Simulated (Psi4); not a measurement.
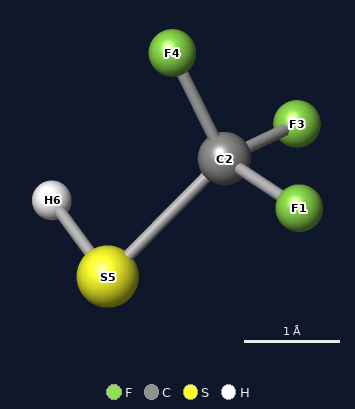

*The structure (ball-and-stick view, seen at a tilt; atoms are numbered from 1 in the order of the input).*

Bond lengths as drawn: C–F 1.33 Å, C–S 1.80 Å and H–S 1.34 Å.

# Single-point calculation of CHF₃S

- system: CHF₃S, SMILES FC(F)(F)S
- method: r2SCAN/cc-pVTZ, RKS (Psi4 1.11)

The geometry comes from this level: PBE0-D4/def2-TZVP.

## The input (calc.dat)
```
memory 1.6 GB

molecule m {
  0 1
  F      0.555700    -0.904600     1.298300
  C      0.126100    -0.394900     0.146500
  F     -0.982300    -1.045000    -0.208500
  F      1.041700    -0.649700    -0.788400
  S     -0.150000     1.372100     0.387100
  H     -0.549200     1.558100    -0.881200
  symmetry c1
}

set globals {
  basis cc-pVTZ
  reference rks
  scf_type df
  basis_guess true
}

e_tot, wfn = energy('r2scan', return_wfn=True)
print_variables()
```

Hardware: 1 thread of Intel Xeon (Sapphire Rapids), 64 GiB of memory available, shared host.

Launch command:
```bash
psi4 -n 1 calc.dat calc.out
```

## Output
```
Psi4 1.11 release

  //>>>>>>>>>>>>>>>>>>>>>>>>>>>>>>>>>>>//
  //      Guess SCF, pcseg-0 Basis     //
  //<<<<<<<<<<<<<<<<<<<<<<<<<<<<<<<<<<<//

   => Loading Basis Set <=

    Name: PCSEG-0
    Role: ORBITAL
    Keyword: BASIS

         ---------------------------------------------------------
                           SCF Castup computation
         ---------------------------------------------------------
                                   SCF
                              RKS Reference
                        1 Threads,   1525 MiB Core
         ---------------------------------------------------------

  ==> Geometry <==

    Molecular point group: c1
    Full point group: C1

    Geometry (in Angstrom), charge = 0, multiplicity = 1:

       Center              X                  Y                   Z               Mass
    ------------   -----------------  -----------------  -----------------  -----------------
         F            0.478722295019    -0.819459825439     1.112250552763    18.998403162730
         C            0.049122295019    -0.309759825439    -0.039549447237    12.000000000000
         F           -1.059277704981    -0.959859825439    -0.394549447237    18.998403162730
         F            0.964722295019    -0.564559825439    -0.974449447237    18.998403162730
         S           -0.226977704981     1.457240174561     0.201050552763    31.972071174400
         H           -0.626177704981     1.643240174561    -1.067249447237     1.007825032230

  Running in c1 symmetry.

  Rotational constants: A =      0.18789  B =      0.10922  C =      0.10746 [cm^-1]
  Rotational constants: A =   5632.89867  B =   3274.42036  C =   3221.54569 [MHz]
  Nuclear repulsion =  252.710836853054047

  Charge       = 0
  Multiplicity = 1
  Electrons    = 50
  Nalpha       = 25
  Nbeta        = 25

  ==> Algorithm <==

  SCF Algorithm Type is DF.
  DIIS enabled.
  MOM disabled.
  Fractional occupation disabled.
  Guess Type is SAD.
  Energy threshold   = 1.00e-06
  Density threshold  = 1.00e-06
  Integral threshold = 1.00e-12

  ==> Primary Basis <==

  Basis Set: PCSEG-0
    Blend: PCSEG-0
    Number of shells: 29
    Number of basis functions: 51
    Number of Cartesian functions: 51
    Spherical Harmonics?: true
    Max angular momentum: 1

  ==> DFT Potential <==

   => LibXC <=

    Version 7.1.2

   => Composite Functional: R2SCAN <=

    r2SCAN Meta-GGA XC Functional  (0.1021/acs.jpclett.0c02405)

    Deriv               =              1
    GGA                 =           TRUE
    Meta                =           TRUE

    Exchange Hybrid     =          FALSE
    MP2 Hybrid          =          FALSE

   => Exchange Functionals <=

    1.0000   XC_MGGA_X_R2SCAN

   => Correlation Functionals <=

    1.0000   XC_MGGA_C_R2SCAN

   => LibXC Density Thresholds  <==

    XC_MGGA_C_R2SCAN:  1.00E-15
    XC_MGGA_X_R2SCAN:  1.00E-11

   => Molecular Quadrature <=

    Radial Scheme          =       TREUTLER
    Pruning Scheme         =           NONE
    Nuclear Scheme         =       TREUTLER

    Blocking Scheme        =         OCTREE
    BS radius alpha        =              1
    Pruning alpha          =              1
    Radial Points          =             75
    Spherical Points       =            302
    Total Points           =         128456
    Total Blocks           =           1036
    Max Points             =            256
    Max Functions          =             48
    Weights Tolerance      =       1.00E-15

   => Loading Basis Set <=

    Name: (PCSEG-0 AUX)
    Role: JKFIT
    Keyword: DF_BASIS_SCF

  ==> Integral Setup <==

  DFHelper Memory: AOs need 0.011 GiB; user supplied 0.767 GiB.
  SCF_SUBTYPE=INCORE selected. In-core MEM_DF algorithm will be used.
  Using in-core AOs.

  ==> MemDFJK: Density-Fitted J/K Matrices <==

    J tasked:                   Yes
    K tasked:                    No
    wK tasked:                   No
    Memory [MiB]:               785
    Algorithm:                 Core
    Schwarz Cutoff:           1E-12
    Mask sparsity (%):       3.6909
    Fitting Condition:        1E-10

   => Auxiliary Basis Set <=

  Basis Set: (PCSEG-0 AUX)
    Blend: DEF2-UNIVERSAL-JKFIT
    Number of shells: 144
    Number of basis functions: 452
    Number of Cartesian functions: 543
    Spherical Harmonics?: true
    Max angular momentum: 4

  Cached 100.0% of DFT collocation blocks in 0.350 [GiB].

  Minimum eigenvalue in the overlap matrix is 1.5200000916E-02.
  Reciprocal condition number of the overlap matrix is 4.0598615602E-03.
    Using symmetric orthogonalization.

  ==> Pre-Iterations <==

  SCF Guess: Superposition of Atomic Densities via on-the-fly atomic UHF (no occupation information).

   -------------------------
    Irrep   Nso     Nmo
   -------------------------
     A         51      51
   -------------------------
    Total      51      51
   -------------------------

  ==> Iterations <==

                           Total Energy        Delta E     RMS |[F,P]|

   @DF-RKS iter SAD:  -734.79130274402576   -7.34791e+02   0.00000e+00
   @DF-RKS iter   1:  -734.65701623446455    1.34287e-01   9.61922e-03 ADIIS/DIIS
   @DF-RKS iter   2:  -734.54754181246506    1.09474e-01   1.44034e-02 ADIIS/DIIS
   @DF-RKS iter   3:  -734.74141652343167   -1.93875e-01   1.14376e-03 ADIIS/DIIS
   @DF-RKS iter   4:  -734.74297497659620   -1.55845e-03   2.47048e-04 ADIIS/DIIS
   @DF-RKS iter   5:  -734.74304138593141   -6.64093e-05   9.88453e-05 DIIS
   @DF-RKS iter   6:  -734.74304990215830   -8.51623e-06   2.13415e-05 DIIS
   @DF-RKS iter   7:  -734.74305050636576   -6.04207e-07   4.53145e-06 DIIS
   @DF-RKS iter   8:  -734.74305052792499   -2.15592e-08   1.15583e-06 DIIS
   @DF-RKS iter   9:  -734.74305053005753   -2.13254e-09   2.54477e-08 DIIS
  Energy and wave function converged.

  ==> Post-Iterations <==

   Electrons on quadrature grid:
      Ntotal   =   49.9999909875 ; deviation = -9.012e-06

    Orbital Energies [Eh]
    ---------------------

    Doubly Occupied:

       1A    -88.555835     2A    -24.559586     3A    -24.559360
       4A    -24.558920     5A    -10.344869     6A     -7.806205
       7A     -5.868061     8A     -5.862927     9A     -5.853202
      10A     -1.323340    11A     -1.222331    12A     -1.220000
      13A     -0.804652    14A     -0.658383    15A     -0.581043
      16A     -0.577504    17A     -0.553548    18A     -0.444384
      19A     -0.441578    20A     -0.425281    21A     -0.409880
      22A     -0.391817    23A     -0.385887    24A     -0.348639
      25A     -0.274970

    Virtual:

      26A     -0.023350    27A      0.021761    28A      0.113653
      29A      0.119214    30A      0.169140    31A      0.401376
      32A      0.471504    33A      0.552861    34A      0.656585
      35A      0.671314    36A      0.804050    37A      0.815062
      38A      0.868112    39A      0.894483    40A      1.368987
      41A      1.370394    42A      1.575035    43A      1.658551
      44A      1.669832    45A      1.866688    46A      1.953815
      47A      1.964652    48A      2.044410    49A      2.186943
      50A      2.190970    51A      2.404251

    Final Occupation by Irrep:
              A
    DOCC [    25 ]
    NA   [    25 ]
    NB   [    25 ]

  @DF-RKS Final Energy:  -734.74305053005753

   => Energetics <=

    Nuclear Repulsion Energy =            252.7108368530540474
    One-Electron Energy =               -1518.8120408352251616
    Two-Electron Energy =                 593.8681973644145273
    DFT Exchange-Correlation Energy =     -62.5100439123008158
    Empirical Dispersion Energy =           0.0000000000000000
    VV10 Nonlocal Energy =                  0.0000000000000000
    Total Energy =                       -734.7430505300575305

Computation Completed

  //>>>>>>>>>>>>>>>>>>>>>>>>>>>>>>>>>>>//
  //               R2SCAN              //
  //<<<<<<<<<<<<<<<<<<<<<<<<<<<<<<<<<<<//

   => Loading Basis Set <=

    Name: CC-PVTZ
    Role: ORBITAL
    Keyword: BASIS

         ---------------------------------------------------------
                                   SCF
                              RKS Reference
                        1 Threads,   1525 MiB Core
         ---------------------------------------------------------

  ==> Geometry <==

    Molecular point group: c1
    Full point group: C1

    Geometry (in Angstrom), charge = 0, multiplicity = 1:

       Center              X                  Y                   Z               Mass
    ------------   -----------------  -----------------  -----------------  -----------------
         F            0.478722295019    -0.819459825439     1.112250552763    18.998403162730
         C            0.049122295019    -0.309759825439    -0.039549447237    12.000000000000
         F           -1.059277704981    -0.959859825439    -0.394549447237    18.998403162730
         F            0.964722295019    -0.564559825439    -0.974449447237    18.998403162730
         S           -0.226977704981     1.457240174561     0.201050552763    31.972071174400
         H           -0.626177704981     1.643240174561    -1.067249447237     1.007825032230

  Running in c1 symmetry.

  Rotational constants: A =      0.18789  B =      0.10922  C =      0.10746 [cm^-1]
  Rotational constants: A =   5632.89867  B =   3274.42036  C =   3221.54569 [MHz]
  Nuclear repulsion =  252.710836853054047

  Charge       = 0
  Multiplicity = 1
  Electrons    = 50
  Nalpha       = 25
  Nbeta        = 25

  ==> Algorithm <==

  SCF Algorithm Type is DF.
  DIIS enabled.
  MOM disabled.
  Fractional occupation disabled.
  Guess Type is SAD.
  Energy threshold   = 1.00e-06
  Density threshold  = 1.00e-06
  Integral threshold = 1.00e-12

  ==> Primary Basis <==

  Basis Set: CC-PVTZ
    Blend: CC-PVTZ
    Number of shells: 58
    Number of basis functions: 168
    Number of Cartesian functions: 194
    Spherical Harmonics?: true
    Max angular momentum: 3

  ==> DFT Potential <==

   => LibXC <=

    Version 7.1.2

   => Composite Functional: R2SCAN <=

    r2SCAN Meta-GGA XC Functional  (0.1021/acs.jpclett.0c02405)

    Deriv               =              1
    GGA                 =           TRUE
    Meta                =           TRUE

    Exchange Hybrid     =          FALSE
    MP2 Hybrid          =          FALSE

   => Exchange Functionals <=

    1.0000   XC_MGGA_X_R2SCAN

   => Correlation Functionals <=

    1.0000   XC_MGGA_C_R2SCAN

   => LibXC Density Thresholds  <==

    XC_MGGA_C_R2SCAN:  1.00E-15
    XC_MGGA_X_R2SCAN:  1.00E-11

   => Molecular Quadrature <=

    Radial Scheme          =       TREUTLER
    Pruning Scheme         =           NONE
    Nuclear Scheme         =       TREUTLER

    Blocking Scheme        =         OCTREE
    BS radius alpha        =              1
    Pruning alpha          =              1
    Radial Points          =             75
    Spherical Points       =            302
    Total Points           =         129414
    Total Blocks           =           1042
    Max Points             =            256
    Max Functions          =            168
    Weights Tolerance      =       1.00E-15

   => Loading Basis Set <=

    Name: (CC-PVTZ AUX)
    Role: JKFIT
    Keyword: DF_BASIS_SCF

  Computing basis projection from PCSEG-0 to CC-PVTZ

  ==> Integral Setup <==

  DFHelper Memory: AOs need 0.105 GiB; user supplied 0.105 GiB.
  SCF_SUBTYPE=INCORE selected. In-core MEM_DF algorithm will be used.
  Using in-core AOs.

  ==> MemDFJK: Density-Fitted J/K Matrices <==

    J tasked:                   Yes
    K tasked:                    No
    wK tasked:                   No
    Memory [MiB]:               107
    Algorithm:                 Core
    Schwarz Cutoff:           1E-12
    Mask sparsity (%):       0.6094
    Fitting Condition:        1E-10

   => Auxiliary Basis Set <=

  Basis Set: (CC-PVTZ AUX)
    Blend: CC-PVTZ-JKFIT
    Number of shells: 147
    Number of basis functions: 467
    Number of Cartesian functions: 564
    Spherical Harmonics?: true
    Max angular momentum: 4

  Cached 50.0% of DFT collocation blocks in 0.612 [GiB].

  Minimum eigenvalue in the overlap matrix is 2.3272650429E-03.
  Reciprocal condition number of the overlap matrix is 4.4852752511E-04.
    Using symmetric orthogonalization.

  ==> Pre-Iterations <==

  SCF Guess: Orbitals guess was supplied from a previous computation.

   -------------------------
    Irrep   Nso     Nmo
   -------------------------
     A        168     168
   -------------------------
    Total     168     168
   -------------------------

  ==> Iterations <==

                           Total Energy        Delta E     RMS |[F,P]|

   @DF-RKS iter   0:  -736.15867072035132   -7.36159e+02   8.08036e-03
   @DF-RKS iter   1:  -736.37467473426580   -2.16004e-01   1.80973e-03 ADIIS/DIIS
   @DF-RKS iter   2:  -736.34719551793660    2.74792e-02   2.20958e-03 ADIIS/DIIS
   @DF-RKS iter   3:  -736.40859840326709   -6.14029e-02   4.63417e-04 ADIIS/DIIS
   @DF-RKS iter   4:  -736.41105439995397   -2.45600e-03   7.18547e-05 DIIS
   @DF-RKS iter   5:  -736.41109480238208   -4.04024e-05   2.95475e-05 DIIS
   @DF-RKS iter   6:  -736.41110404355766   -9.24118e-06   7.41526e-06 DIIS
   @DF-RKS iter   7:  -736.41110464453288   -6.00975e-07   2.09450e-06 DIIS
   @DF-RKS iter   8:  -736.41110469906357   -5.45307e-08   5.18574e-07 DIIS
  Energy and wave function converged.

  ==> Post-Iterations <==

   Electrons on quadrature grid:
      Ntotal   =   50.0000027643 ; deviation = 2.764e-06

    Orbital Energies [Eh]
    ---------------------

    Doubly Occupied:

       1A    -88.596946     2A    -24.540554     3A    -24.536639
       4A    -24.536626     5A    -10.319442     6A     -7.891207
       7A     -5.838321     8A     -5.834485     9A     -5.827526
      10A     -1.296316    11A     -1.208175    12A     -1.203593
      13A     -0.773779    14A     -0.657996    15A     -0.576484
      16A     -0.572469    17A     -0.533721    18A     -0.444805
      19A     -0.443003    20A     -0.420495    21A     -0.406597
      22A     -0.387579    23A     -0.382877    24A     -0.345925
      25A     -0.261903

    Virtual:

      26A     -0.037282    27A      0.021677    28A      0.089930
      29A      0.100901    30A      0.159438    31A      0.203385
      32A      0.252602    33A      0.268503    34A      0.275300
      35A      0.286926    36A      0.293882    37A      0.319261
      38A      0.342117    39A      0.409800    40A      0.432402
      41A      0.439774    42A      0.487823    43A      0.633553
      44A      0.655519    45A      0.659832    46A      0.691309
      47A      0.777928    48A      0.780098    49A      0.789804
      50A      0.815008    51A      0.839319    52A      0.891929
      53A      0.927131    54A      0.928676    55A      0.933872
      56A      0.942323    57A      0.975248    58A      1.075114
      59A      1.107472    60A      1.150885    61A      1.242940
      62A      1.439754    63A      1.507816    64A      1.521234
      65A      1.531232    66A      1.600803    67A      1.631734
      68A      1.673510    69A      1.715341    70A      1.734347
      71A      1.772474    72A      1.801060    73A      1.814447
      74A      1.830219    75A      1.850391    76A      1.881880
      77A      1.908030    78A      1.919468    79A      1.934031
      80A      1.974926    81A      1.986788    82A      2.054426
      83A      2.058558    84A      2.101390    85A      2.256226
      86A      2.310910    87A      2.311901    88A      2.373713
      89A      2.439170    90A      2.485134    91A      2.507425
      92A      2.563090    93A      2.594182    94A      2.747278
      95A      2.809988    96A      2.946716    97A      2.953332
      98A      3.102110    99A      3.107825   100A      3.158876
     101A      3.327675   102A      3.340553   103A      3.352683
     104A      3.440075   105A      3.467574   106A      3.489714
     107A      3.516050   108A      3.549418   109A      3.558656
     110A      3.576512   111A      3.610720   112A      3.646804
     113A      3.697700   114A      3.896524   115A      4.023115
     116A      4.132026   117A      4.246519   118A      4.448136
     119A      4.785541   120A      4.814209   121A      4.827657
     122A      4.835137   123A      4.865058   124A      4.910695
     125A      4.977973   126A      5.749191   127A      6.019530
     128A      6.039213   129A      6.879363   130A      6.914152
     131A      6.917260   132A      6.917601   133A      6.918681
     134A      6.920691   135A      6.924039   136A      6.924052
     137A      6.924911   138A      7.024525   139A      7.042499
     140A      7.044998   141A      7.080982   142A      7.150485
     143A      7.156858   144A      7.333511   145A      7.403787
     146A      7.414534   147A      7.605377   148A      7.622948
     149A      7.626355   150A      8.315418   151A      8.320108
     152A      8.354481   153A      8.360793   154A      8.422305
     155A      8.424953   156A      8.479301   157A      8.780059
     158A      8.826480   159A      8.835227   160A      8.938483
     161A      9.114247   162A      9.138157   163A      9.158288
     164A      9.166516   165A     10.096084   166A     11.320775
     167A     11.382862   168A     11.909941

    Final Occupation by Irrep:
              A
    DOCC [    25 ]
    NA   [    25 ]
    NB   [    25 ]

  @DF-RKS Final Energy:  -736.41110469906357

   => Energetics <=

    Nuclear Repulsion Energy =            252.7108368530540474
    One-Electron Energy =               -1522.3553977173564817
    Two-Electron Energy =                 595.9681918422927538
    DFT Exchange-Correlation Energy =     -62.7347356770537701
    Empirical Dispersion Energy =           0.0000000000000000
    VV10 Nonlocal Energy =                  0.0000000000000000
    Total Energy =                       -736.4111046990635714

Computation Completed

Properties will be evaluated at   0.000000,   0.000000,   0.000000 [a0]

Properties computed using the SCF density matrix

 Multipole Moments:

 ------------------------------------------------------------------------------------
     Multipole            Electronic (a.u.)      Nuclear  (a.u.)        Total (a.u.)
 ------------------------------------------------------------------------------------

 L = 1.  Multiply by 2.5417464519 to convert [e a0] to [Debye]
 Dipole X            :          0.7948103           -0.9554177           -0.1606073
 Dipole Y            :         -3.3963603            3.7900512            0.3936909
 Dipole Z            :          0.4606011           -0.7530036           -0.2924026
 Magnitude           :                                                    0.5160295

 ------------------------------------------------------------------------------------

	total time  =         19 seconds =       0.32 minutes

  Variable Map:
  ----------------------------------------------------------------------------
  "CURRENT ENERGY"              =>    -736.411104699064
  "CURRENT REFERENCE ENERGY"    =>    -736.411104699064
  "DD SOLVATION ENERGY"         =>       0.000000000000
  "DFT FUNCTIONAL TOTAL ENERGY" =>    -736.411104699064
  "DFT TOTAL ENERGY"            =>    -736.411104699064
  "DFT VV10 ENERGY"             =>       0.000000000000
  "DFT XC ENERGY"               =>     -62.734735677054
  "GRID ELECTRONS ALPHA"        =>      25.000001382126
  "GRID ELECTRONS BETA"         =>      25.000001382126
  "GRID ELECTRONS TOTAL"        =>      50.000002764252
  "NUCLEAR REPULSION ENERGY"    =>     252.710836853054
  "ONE-ELECTRON ENERGY"         =>   -1522.355397717356
  "PCM POLARIZATION ENERGY"     =>       0.000000000000
  "PE ENERGY"                   =>       0.000000000000
  "SCF ITERATION ENERGY"        =>    -736.411104699064
  "SCF ITERATIONS"              =>       8.000000000000
  "SCF TOTAL ENERGY"            =>    -736.411104699064
  "TWO-ELECTRON ENERGY"         =>     595.968191842293
  "XC GRID RADIAL POINTS"       =>      75.000000000000
  "XC GRID SPHERICAL POINTS"    =>     302.000000000000
  "XC GRID TOTAL POINTS"        =>  129414.000000000000

  Array Variable Map:
  ----------------------------------------------------------------------------
  "CURRENT DIPOLE"              =>      -0.160607315440 ... -0.292402564511 1 by 3
  "SCF DIPOLE"                  =>      -0.160607315440 ... -0.292402564511 1 by 3
  "SCF TOTAL ENERGIES"          =>    -736.158670720351 ... -736.411104699064 1 by 9

    Psi4 run time: 0:00:18.73
```

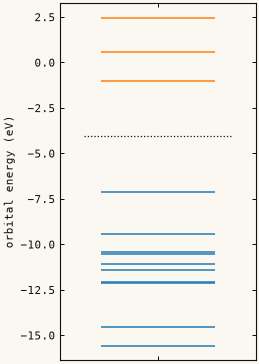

*Orbital energies near the frontier; the dotted line parts filled from empty levels, and levels within 0.02 eV of each other stand side by side.*

Highest filled −7.13 eV, lowest empty −1.01 eV, 6.12 eV apart.

## Key numbers

```tsv
quantity	value
outcome	converged
total energy	−736.411105 hartree
basis functions	168
HOMO	−7.13 eV
LUMO	−1.01 eV
dipole moment	1.31 D
wall time	20 s
peak memory	0.96 GiB
```
